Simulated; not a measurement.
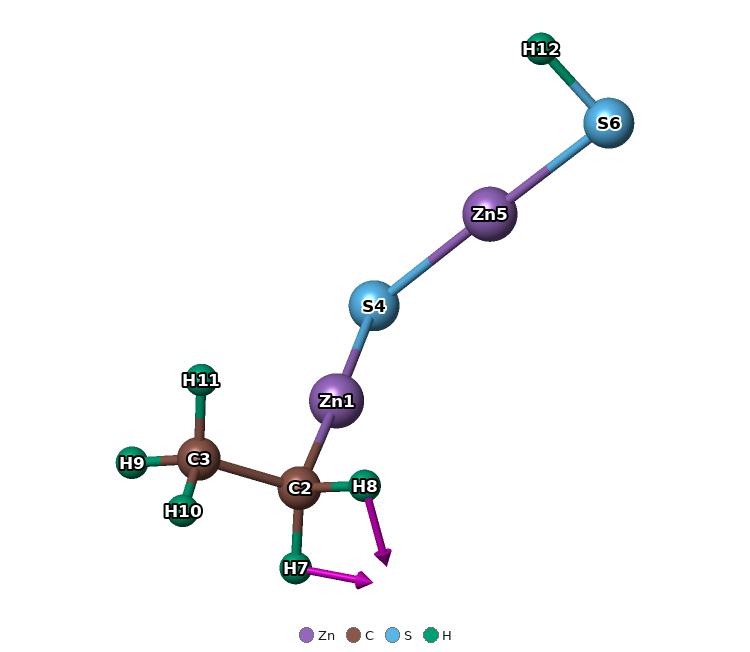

The arrows show one normal mode. Harmonic vibrations computed with RKS PBE0-D4/def2-TZVP at a stationary point of the same level.

Question: Describe the motion.

Answer: Mostly H–C–H bending.

Question: At what wavenumber does it lie?

Answer: 1448 cm⁻¹; it is mode 22 of 30 counted from the lowest.

Cost: the PBE0-D4/def2-TZVP vibrational analysis behind this (12 atoms in its input) took 2.9 min (wall time) on one NVIDIA H100 GPU, with 4 threads of AMD EPYC 7R13. The host and GPU were shared, and the program was a development build.
